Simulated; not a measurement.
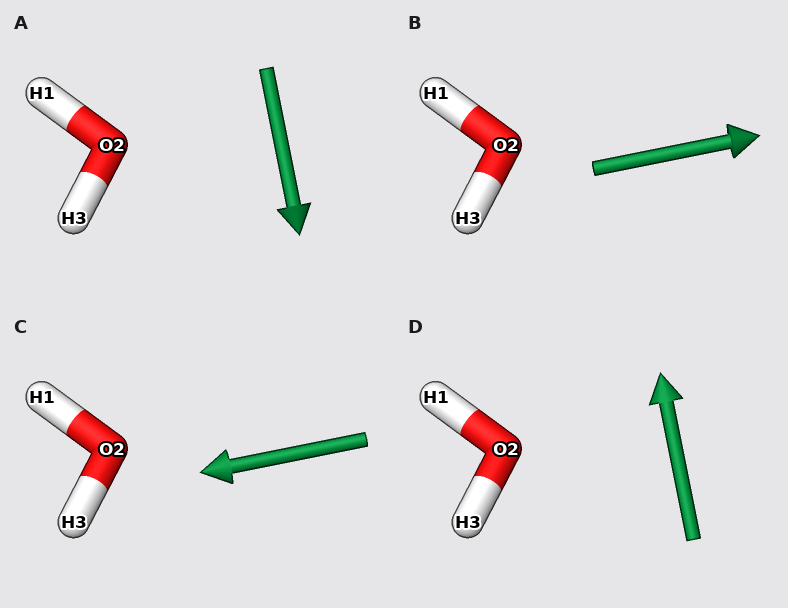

The same molecule four times, each with an arrow. The geometry was computed by an optimisation with PBE0-D4/def2-TZVP. Level of theory: RKS PBE0-D4/def2-TZVP.

Which arrow points along the dipole moment, from the negative to the positive end?

C. The dipole moment is 2.07 D; it points from the side of O2 to the side of H1, H3 (the outermost atoms at the two ends).

The PBE0-D4/def2-TZVP vibrational analysis behind this (3 atoms in its input) took 4.5 s (wall time) on 8 threads of Intel Xeon at 2.5 GHz. The host was shared with other jobs. The program was a development build.
